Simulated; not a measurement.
# Run report: BNH4F2, molecular dynamics (part 1 of 4)

System: BNH4F2.
Method: RKS PBE/cc-pVDZ.

It belongs to a series of runs on one base structure; here: dynamics from the highest image of the converged band. Figures and captions count atoms from 1; the log counts them from 0 in places.

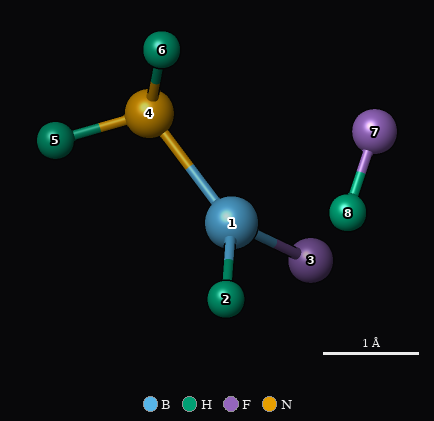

Fig. 1: The structure as given in the input (ball-and-stick view, seen at a tilt; atoms are numbered from 1 in the order of the input). Bond lengths as drawn: B–F 1.35 Å, B–H 1.24 Å, B–N 1.46 Å, F–H 0.95 Å and H–N 1.03 Å.

## The input
```yaml
crystal:
  periodic: [false, false, false]
  atoms:
    - { symbol: B, position_ang: [-0.099349, -0.167809, -0.025609] }
    - { symbol: H, position_ang: [-0.216859, -0.305285, 1.201268] }
    - { symbol: F, position_ang: [1.177181, -0.270983, -0.453376] }
    - { symbol: "N", position_ang: [-1.178082, -0.126176, -1.002726] }
    - { symbol: H, position_ang: [-1.812958, -0.926428, -0.858985] }
    - { symbol: H, position_ang: [-1.76974, 0.698026, -0.820641] }
    - { symbol: F, position_ang: [-0.135055, 2.035555, 0.62709] }
    - { symbol: H, position_ang: [-0.083838, 1.446998, 1.36838] }
basis:
  gaussian: { orbitals: cc-pVDZ }
hamiltonian:
  xc: pbe
md:
  timestep: 0.5
  n_steps: 200
  ensemble: nve
  temperature: 100.0
  initial_velocities: maxwell_boltzmann
  seed: 11017
```

Run on 1 thread of Arm Neoverse V2, 24 GiB of memory available, shared host.

Command:
```bash
dft run input.yaml --threads 1 --pin off --max-ram 2048MiB --backend cpu --events-out ev --progress --plain --runs-dir out
```

## Output
```
Engine: dft, aarch64-unknown-linux-gnu
Functional definition: PBE
  parameter kappa = 0.804
  parameter beta = 0.06672455060314922
  exchange = pbe_x(kappa = kappa, mu = beta*pi^2/3)
  correlation = pbe_c(beta = beta)
856 factors; their error is unknown
mean field evaluation 1: about -7651.3324 eV, gradient 6.4e1 eV
mean field evaluation 2: about -7627.9178 eV, gradient 1.1e2 eV
mean field evaluation 4: about -7658.7746 eV, gradient 9.2e0 eV
mean field evaluation 8: about -7658.9044 eV, gradient 6.2e-2 eV
mean field evaluation 16: about -7658.8638 eV, gradient 6.8e-5 eV
mean field -7658.86376820 eV, -281.4580521170 hartree, gradient 6.8e-5 eV, S^2 0.000000; 0 other end points of the search recorded, 0 dependent functions left out
the calculation of the forces begins
reference -7658.86379821 eV, -281.4580532200 hartree; 17, 17 occupied and 59, 59 virtual orbitals, 856 factors
md step     0: t =     0.00 fs  T =   100.0 K  F+E_penalty+E_count = -7658.86376820 eV  E_kin = 0.077556 eV  conserved = -7658.78621220 eV  (25 SCF iters)
these checks for a lower state are left out or cut short: starts, cluster_reference, orbital_swaps, neighbouring_geometries, increment
856 factors; their error is unknown
mean field -7658.86202813 eV, -281.4579881708 hartree, gradient 2.7e-5 eV, S^2 0.000000; 0 other end points of the search recorded, 0 dependent functions left out
the calculation of the forces begins
reference -7658.86205815 eV, -281.4579892738 hartree; 17, 17 occupied and 59, 59 virtual orbitals, 856 factors
md step     1: t =     0.50 fs  T =    97.8 K  F+E_penalty+E_count = -7658.86202813 eV  E_kin = 0.075845 eV  conserved = -7658.78618352 eV  (28 SCF iters)
[... from here on the SCF iterations and repeated set-up lines of each step are left out, up to the last step ...]
md step     2: t =     1.00 fs  T =    92.0 K  F+E_penalty+E_count = -7658.85741098 eV  E_kin = 0.071315 eV  conserved = -7658.78609567 eV  (28 SCF iters)
md step     3: t =     1.50 fs  T =    84.2 K  F+E_penalty+E_count = -7658.85130184 eV  E_kin = 0.065321 eV  conserved = -7658.78598038 eV  (28 SCF iters)
md step     4: t =     2.00 fs  T =    76.9 K  F+E_penalty+E_count = -7658.84549657 eV  E_kin = 0.059611 eV  conserved = -7658.78588540 eV  (28 SCF iters)
md step     5: t =     2.50 fs  T =    71.7 K  F+E_penalty+E_count = -7658.84146735 eV  E_kin = 0.055616 eV  conserved = -7658.78585096 eV  (28 SCF iters)
md step     6: t =     3.00 fs  T =    69.4 K  F+E_penalty+E_count = -7658.83975008 eV  E_kin = 0.053863 eV  conserved = -7658.78588747 eV  (28 SCF iters)
md step     7: t =     3.50 fs  T =    69.4 K  F+E_penalty+E_count = -7658.83978685 eV  E_kin = 0.053817 eV  conserved = -7658.78596995 eV  (28 SCF iters)
md step     8: t =     4.00 fs  T =    69.9 K  F+E_penalty+E_count = -7658.84030271 eV  E_kin = 0.054249 eV  conserved = -7658.78605410 eV  (28 SCF iters)
md step     9: t =     4.50 fs  T =    69.5 K  F+E_penalty+E_count = -7658.83998287 eV  E_kin = 0.053882 eV  conserved = -7658.78610076 eV  (28 SCF iters)
md step    10: t =     5.00 fs  T =    67.0 K  F+E_penalty+E_count = -7658.83808084 eV  E_kin = 0.051988 eV  conserved = -7658.78609316 eV  (29 SCF iters)
md step    11: t =     5.50 fs  T =    62.7 K  F+E_penalty+E_count = -7658.83469001 eV  E_kin = 0.048651 eV  conserved = -7658.78603943 eV  (28 SCF iters)
md step    12: t =     6.00 fs  T =    57.6 K  F+E_penalty+E_count = -7658.83062941 eV  E_kin = 0.044665 eV  conserved = -7658.78596422 eV  (28 SCF iters)
md step    13: t =     6.50 fs  T =    53.1 K  F+E_penalty+E_count = -7658.82706597 eV  E_kin = 0.041170 eV  conserved = -7658.78589640 eV  (28 SCF iters)
md step    14: t =     7.00 fs  T =    50.5 K  F+E_penalty+E_count = -7658.82505891 eV  E_kin = 0.039199 eV  conserved = -7658.78585960 eV  (28 SCF iters)
md step    15: t =     7.50 fs  T =    50.7 K  F+E_penalty+E_count = -7658.82518398 eV  E_kin = 0.039318 eV  conserved = -7658.78586573 eV  (28 SCF iters)
md step    16: t =     8.00 fs  T =    53.4 K  F+E_penalty+E_count = -7658.82734133 eV  E_kin = 0.041429 eV  conserved = -7658.78591261 eV  (29 SCF iters)
md step    17: t =     8.50 fs  T =    57.8 K  F+E_penalty+E_count = -7658.83079061 eV  E_kin = 0.044806 eV  conserved = -7658.78598435 eV  (26 SCF iters)
md step    18: t =     9.00 fs  T =    62.3 K  F+E_penalty+E_count = -7658.83440674 eV  E_kin = 0.048352 eV  conserved = -7658.78605468 eV  (28 SCF iters)
md step    19: t =     9.50 fs  T =    65.8 K  F+E_penalty+E_count = -7658.83709598 eV  E_kin = 0.051001 eV  conserved = -7658.78609470 eV  (29 SCF iters)
md step    20: t =    10.00 fs  T =    67.3 K  F+E_penalty+E_count = -7658.83824762 eV  E_kin = 0.052164 eV  conserved = -7658.78608362 eV  (28 SCF iters)
md step    21: t =    10.50 fs  T =    67.1 K  F+E_penalty+E_count = -7658.83804526 eV  E_kin = 0.052024 eV  conserved = -7658.78602142 eV  (29 SCF iters)
md step    22: t =    11.00 fs  T =    66.4 K  F+E_penalty+E_count = -7658.83745538 eV  E_kin = 0.051522 eV  conserved = -7658.78593387 eV  (29 SCF iters)
md step    23: t =    11.50 fs  T =    67.0 K  F+E_penalty+E_count = -7658.83782212 eV  E_kin = 0.051958 eV  conserved = -7658.78586429 eV  (29 SCF iters)
md step    24: t =    12.00 fs  T =    70.1 K  F+E_penalty+E_count = -7658.84020444 eV  E_kin = 0.054353 eV  conserved = -7658.78585140 eV  (28 SCF iters)
md step    25: t =    12.50 fs  T =    75.9 K  F+E_penalty+E_count = -7658.84479068 eV  E_kin = 0.058884 eV  conserved = -7658.78590649 eV  (30 SCF iters)
md step    26: t =    13.00 fs  T =    83.5 K  F+E_penalty+E_count = -7658.85073400 eV  E_kin = 0.064729 eV  conserved = -7658.78600516 eV  (29 SCF iters)
md step    27: t =    13.50 fs  T =    90.8 K  F+E_penalty+E_count = -7658.85652176 eV  E_kin = 0.070420 eV  conserved = -7658.78610201 eV  (29 SCF iters)
md step    28: t =    14.00 fs  T =    96.1 K  F+E_penalty+E_count = -7658.86066777 eV  E_kin = 0.074513 eV  conserved = -7658.78615522 eV  (30 SCF iters)
md step    29: t =    14.50 fs  T =    98.3 K  F+E_penalty+E_count = -7658.86235497 eV  E_kin = 0.076209 eV  conserved = -7658.78614599 eV  (30 SCF iters)
md step    30: t =    15.00 fs  T =    97.5 K  F+E_penalty+E_count = -7658.86173556 eV  E_kin = 0.075654 eV  conserved = -7658.78608201 eV  (30 SCF iters)
md step    31: t =    15.50 fs  T =    95.2 K  F+E_penalty+E_count = -7658.85982030 eV  E_kin = 0.073830 eV  conserved = -7658.78598983 eV  (30 SCF iters)
md step    32: t =    16.00 fs  T =    93.1 K  F+E_penalty+E_count = -7658.85807253 eV  E_kin = 0.072171 eV  conserved = -7658.78590131 eV  (30 SCF iters)
md step    33: t =    16.50 fs  T =    92.9 K  F+E_penalty+E_count = -7658.85790308 eV  E_kin = 0.072059 eV  conserved = -7658.78584366 eV  (29 SCF iters)
md step    34: t =    17.00 fs  T =    95.9 K  F+E_penalty+E_count = -7658.86023550 eV  E_kin = 0.074403 eV  conserved = -7658.78583246 eV  (31 SCF iters)
md step    35: t =    17.50 fs  T =   102.4 K  F+E_penalty+E_count = -7658.86525344 eV  E_kin = 0.079385 eV  conserved = -7658.78586893 eV  (26 SCF iters)
md step    36: t =    18.00 fs  T =   111.5 K  F+E_penalty+E_count = -7658.87237821 eV  E_kin = 0.086438 eV  conserved = -7658.78594020 eV  (30 SCF iters)
md step    37: t =    18.50 fs  T =   121.8 K  F+E_penalty+E_count = -7658.88047451 eV  E_kin = 0.094452 eV  conserved = -7658.78602201 eV  (30 SCF iters)
md step    38: t =    19.00 fs  T =   131.7 K  F+E_penalty+E_count = -7658.88823605 eV  E_kin = 0.102151 eV  conserved = -7658.78608492 eV  (30 SCF iters)
md step    39: t =    19.50 fs  T =   140.0 K  F+E_penalty+E_count = -7658.89465008 eV  E_kin = 0.108546 eV  conserved = -7658.78610365 eV  (30 SCF iters)
md step    40: t =    20.00 fs  T =   146.1 K  F+E_penalty+E_count = -7658.89938829 eV  E_kin = 0.113320 eV  conserved = -7658.78606861 eV  (31 SCF iters)
md step    41: t =    20.50 fs  T =   150.8 K  F+E_penalty+E_count = -7658.90294970 eV  E_kin = 0.116956 eV  conserved = -7658.78599380 eV  (31 SCF iters)
md step    42: t =    21.00 fs  T =   155.4 K  F+E_penalty+E_count = -7658.90644282 eV  E_kin = 0.120529 eV  conserved = -7658.78591411 eV  (28 SCF iters)
md step    43: t =    21.50 fs  T =   161.4 K  F+E_penalty+E_count = -7658.91105615 eV  E_kin = 0.125187 eV  conserved = -7658.78586932 eV  (28 SCF iters)
md step    44: t =    22.00 fs  T =   169.7 K  F+E_penalty+E_count = -7658.91746183 eV  E_kin = 0.131580 eV  conserved = -7658.78588194 eV  (28 SCF iters)
md step    45: t =    22.50 fs  T =   179.9 K  F+E_penalty+E_count = -7658.92548019 eV  E_kin = 0.139536 eV  conserved = -7658.78594432 eV  (28 SCF iters)
md step    46: t =    23.00 fs  T =   191.1 K  F+E_penalty+E_count = -7658.93419918 eV  E_kin = 0.148176 eV  conserved = -7658.78602343 eV  (28 SCF iters)
md step    47: t =    23.50 fs  T =   201.6 K  F+E_penalty+E_count = -7658.94247121 eV  E_kin = 0.156390 eV  conserved = -7658.78608091 eV  (29 SCF iters)
md step    48: t =    24.00 fs  T =   210.7 K  F+E_penalty+E_count = -7658.94949442 eV  E_kin = 0.163402 eV  conserved = -7658.78609277 eV  (29 SCF iters)
md step    49: t =    24.50 fs  T =   218.1 K  F+E_penalty+E_count = -7658.95518110 eV  E_kin = 0.169124 eV  conserved = -7658.78605746 eV  (28 SCF iters)
md step    50: t =    25.00 fs  T =   224.6 K  F+E_penalty+E_count = -7658.96018124 eV  E_kin = 0.174189 eV  conserved = -7658.78599238 eV  (28 SCF iters)
md step    51: t =    25.50 fs  T =   231.7 K  F+E_penalty+E_count = -7658.96561317 eV  E_kin = 0.179690 eV  conserved = -7658.78592297 eV  (29 SCF iters)
md step    52: t =    26.00 fs  T =   240.8 K  F+E_penalty+E_count = -7658.97265871 eV  E_kin = 0.186786 eV  conserved = -7658.78587296 eV  (29 SCF iters)
md step    53: t =    26.50 fs  T =   253.1 K  F+E_penalty+E_count = -7658.98217899 eV  E_kin = 0.196321 eV  conserved = -7658.78585783 eV  (26 SCF iters)
md step    54: t =    27.00 fs  T =   268.9 K  F+E_penalty+E_count = -7658.99445901 eV  E_kin = 0.208577 eV  conserved = -7658.78588187 eV  (28 SCF iters)
md step    55: t =    27.50 fs  T =   287.8 K  F+E_penalty+E_count = -7659.00913220 eV  E_kin = 0.223194 eV  conserved = -7658.78593780 eV  (28 SCF iters)
md step    56: t =    28.00 fs  T =   308.5 K  F+E_penalty+E_count = -7659.02529384 eV  E_kin = 0.239286 eV  conserved = -7658.78600816 eV  (28 SCF iters)
md step    57: t =    28.50 fs  T =   329.7 K  F+E_penalty+E_count = -7659.04177932 eV  E_kin = 0.255711 eV  conserved = -7658.78606872 eV  (29 SCF iters)
md step    58: t =    29.00 fs  T =   350.0 K  F+E_penalty+E_count = -7659.05754678 eV  E_kin = 0.271451 eV  conserved = -7658.78609568 eV  (29 SCF iters)
md step    59: t =    29.50 fs  T =   368.7 K  F+E_penalty+E_count = -7659.07205415 eV  E_kin = 0.285979 eV  conserved = -7658.78607475 eV  (29 SCF iters)
md step    60: t =    30.00 fs  T =   386.1 K  F+E_penalty+E_count = -7659.08548361 eV  E_kin = 0.299473 eV  conserved = -7658.78601075 eV  (28 SCF iters)
md step    61: t =    30.50 fs  T =   403.3 K  F+E_penalty+E_count = -7659.09867656 eV  E_kin = 0.312747 eV  conserved = -7658.78592989 eV  (28 SCF iters)
md step    62: t =    31.00 fs  T =   421.5 K  F+E_penalty+E_count = -7659.11274723 eV  E_kin = 0.326876 eV  conserved = -7658.78587091 eV  (29 SCF iters)
md step    63: t =    31.50 fs  T =   441.8 K  F+E_penalty+E_count = -7659.12851675 eV  E_kin = 0.342651 eV  conserved = -7658.78586577 eV  (29 SCF iters)
md step    64: t =    32.00 fs  T =   464.3 K  F+E_penalty+E_count = -7659.14605184 eV  E_kin = 0.360130 eV  conserved = -7658.78592158 eV  (29 SCF iters)
md step    65: t =    32.50 fs  T =   488.1 K  F+E_penalty+E_count = -7659.16457004 eV  E_kin = 0.378553 eV  conserved = -7658.78601663 eV  (29 SCF iters)
md step    66: t =    33.00 fs  T =   511.4 K  F+E_penalty+E_count = -7659.18276845 eV  E_kin = 0.396656 eV  conserved = -7658.78611288 eV  (29 SCF iters)
md step    67: t =    33.50 fs  T =   532.8 K  F+E_penalty+E_count = -7659.19939085 eV  E_kin = 0.413215 eV  conserved = -7658.78617614 eV  (28 SCF iters)
md step    68: t =    34.00 fs  T =   551.3 K  F+E_penalty+E_count = -7659.21373750 eV  E_kin = 0.427548 eV  conserved = -7658.78618934 eV  (28 SCF iters)
md step    69: t =    34.50 fs  T =   567.0 K  F+E_penalty+E_count = -7659.22590664 eV  E_kin = 0.439750 eV  conserved = -7658.78615698 eV  (29 SCF iters)
md step    70: t =    35.00 fs  T =   581.0 K  F+E_penalty+E_count = -7659.23671497 eV  E_kin = 0.450617 eV  conserved = -7658.78609755 eV  (29 SCF iters)
md step    71: t =    35.50 fs  T =   594.9 K  F+E_penalty+E_count = -7659.24739100 eV  E_kin = 0.461356 eV  conserved = -7658.78603515 eV  (29 SCF iters)
md step    72: t =    36.00 fs  T =   610.1 K  F+E_penalty+E_count = -7659.25917698 eV  E_kin = 0.473185 eV  conserved = -7658.78599191 eV  (27 SCF iters)
md step    73: t =    36.50 fs  T =   627.9 K  F+E_penalty+E_count = -7659.27296217 eV  E_kin = 0.486979 eV  conserved = -7658.78598278 eV  (29 SCF iters)
md step    74: t =    37.00 fs  T =   648.6 K  F+E_penalty+E_count = -7659.28903435 eV  E_kin = 0.503022 eV  conserved = -7658.78601226 eV  (30 SCF iters)
md step    75: t =    37.50 fs  T =   671.7 K  F+E_penalty+E_count = -7659.30700340 eV  E_kin = 0.520930 eV  conserved = -7658.78607291 eV  (29 SCF iters)
md step    76: t =    38.00 fs  T =   696.0 K  F+E_penalty+E_count = -7659.32592116 eV  E_kin = 0.539775 eV  conserved = -7658.78614602 eV  (28 SCF iters)
md step    77: t =    38.50 fs  T =   720.0 K  F+E_penalty+E_count = -7659.34458367 eV  E_kin = 0.558378 eV  conserved = -7658.78620588 eV  (28 SCF iters)
md step    78: t =    39.00 fs  T =   742.3 K  F+E_penalty+E_count = -7659.36194191 eV  E_kin = 0.575713 eV  conserved = -7658.78622927 eV  (28 SCF iters)
md step    79: t =    39.50 fs  T =   762.4 K  F+E_penalty+E_count = -7659.37747436 eV  E_kin = 0.591267 eV  conserved = -7658.78620735 eV  (28 SCF iters)
md step    80: t =    40.00 fs  T =   780.3 K  F+E_penalty+E_count = -7659.39133686 eV  E_kin = 0.605182 eV  conserved = -7658.78615478 eV  (28 SCF iters)
md step    81: t =    40.50 fs  T =   796.9 K  F+E_penalty+E_count = -7659.40416024 eV  E_kin = 0.618054 eV  conserved = -7658.78610640 eV  (28 SCF iters)
md step    82: t =    41.00 fs  T =   812.9 K  F+E_penalty+E_count = -7659.41654870 eV  E_kin = 0.630449 eV  conserved = -7658.78609980 eV  (28 SCF iters)
md step    83: t =    41.50 fs  T =   828.3 K  F+E_penalty+E_count = -7659.42854380 eV  E_kin = 0.642392 eV  conserved = -7658.78615172 eV  (28 SCF iters)
md step    84: t =    42.00 fs  T =   842.2 K  F+E_penalty+E_count = -7659.43939369 eV  E_kin = 0.653147 eV  conserved = -7658.78624621 eV  (29 SCF iters)
md step    85: t =    42.50 fs  T =   852.9 K  F+E_penalty+E_count = -7659.44779604 eV  E_kin = 0.661452 eV  conserved = -7658.78634412 eV  (28 SCF iters)
md step    86: t =    43.00 fs  T =   858.8 K  F+E_penalty+E_count = -7659.45247966 eV  E_kin = 0.666074 eV  conserved = -7658.78640583 eV  (28 SCF iters)
md step    87: t =    43.50 fs  T =   859.2 K  F+E_penalty+E_count = -7659.45279075 eV  E_kin = 0.666380 eV  conserved = -7658.78641041 eV  (28 SCF iters)
md step    88: t =    44.00 fs  T =   854.4 K  F+E_penalty+E_count = -7659.44899351 eV  E_kin = 0.662632 eV  conserved = -7658.78636174 eV  (28 SCF iters)
md step    89: t =    44.50 fs  T =   845.7 K  F+E_penalty+E_count = -7659.44218900 eV  E_kin = 0.655907 eV  conserved = -7658.78628230 eV  (29 SCF iters)
md step    90: t =    45.00 fs  T =   835.2 K  F+E_penalty+E_count = -7659.43394351 eV  E_kin = 0.647742 eV  conserved = -7658.78620146 eV  (29 SCF iters)
md step    91: t =    45.50 fs  T =   824.8 K  F+E_penalty+E_count = -7659.42580236 eV  E_kin = 0.639657 eV  conserved = -7658.78614579 eV  (27 SCF iters)
md step    92: t =    46.00 fs  T =   815.8 K  F+E_penalty+E_count = -7659.41884789 eV  E_kin = 0.632716 eV  conserved = -7658.78613236 eV  (28 SCF iters)
md step    93: t =    46.50 fs  T =   808.8 K  F+E_penalty+E_count = -7659.41341349 eV  E_kin = 0.627249 eV  conserved = -7658.78616469 eV  (29 SCF iters)
md step    94: t =    47.00 fs  T =   803.0 K  F+E_penalty+E_count = -7659.40901939 eV  E_kin = 0.622788 eV  conserved = -7658.78623183 eV  (29 SCF iters)
md step    95: t =    47.50 fs  T =   797.2 K  F+E_penalty+E_count = -7659.40454833 eV  E_kin = 0.618239 eV  conserved = -7658.78630969 eV  (29 SCF iters)
md step    96: t =    48.00 fs  T =   789.4 K  F+E_penalty+E_count = -7659.39863006 eV  E_kin = 0.612263 eV  conserved = -7658.78636734 eV  (29 SCF iters)
md step    97: t =    48.50 fs  T =   778.5 K  F+E_penalty+E_count = -7659.39013329 eV  E_kin = 0.603755 eV  conserved = -7658.78637789 eV  (29 SCF iters)
md step    98: t =    49.00 fs  T =   763.7 K  F+E_penalty+E_count = -7659.37859313 eV  E_kin = 0.592262 eV  conserved = -7658.78633160 eV  (30 SCF iters)
md step    99: t =    49.50 fs  T =   745.4 K  F+E_penalty+E_count = -7659.36437571 eV  E_kin = 0.578132 eV  conserved = -7658.78624372 eV  (30 SCF iters)
md step   100: t =    50.00 fs  T =   725.0 K  F+E_penalty+E_count = -7659.34846320 eV  E_kin = 0.562313 eV  conserved = -7658.78614991 eV  (29 SCF iters)
md step   101: t =    50.50 fs  T =   703.8 K  F+E_penalty+E_count = -7659.33193914 eV  E_kin = 0.545852 eV  conserved = -7658.78608711 eV  (30 SCF iters)
md step   102: t =    51.00 fs  T =   682.6 K  F+E_penalty+E_count = -7659.31545808 eV  E_kin = 0.529386 eV  conserved = -7658.78607225 eV  (29 SCF iters)
md step   103: t =    51.50 fs  T =   661.4 K  F+E_penalty+E_count = -7659.29901175 eV  E_kin = 0.512918 eV  conserved = -7658.78609414 eV  (29 SCF iters)
md step   104: t =    52.00 fs  T =   639.5 K  F+E_penalty+E_count = -7659.28210547 eV  E_kin = 0.495981 eV  conserved = -7658.78612484 eV  (28 SCF iters)
md step   105: t =    52.50 fs  T =   616.4 K  F+E_penalty+E_count = -7659.26418398 eV  E_kin = 0.478046 eV  conserved = -7658.78613824 eV  (27 SCF iters)
md step   106: t =    53.00 fs  T =   591.7 K  F+E_penalty+E_count = -7659.24502729 eV  E_kin = 0.458905 eV  conserved = -7658.78612279 eV  (28 SCF iters)
md step   107: t =    53.50 fs  T =   565.8 K  F+E_penalty+E_count = -7659.22492405 eV  E_kin = 0.438842 eV  conserved = -7658.78608223 eV  (28 SCF iters)
```

Run time: the PBE/cc-pVDZ dynamics run behind this (8 atoms in its input) took 4.7 min of wall time on one thread of Arm Neoverse V2. The machine was shared with other jobs. The program was a development build.
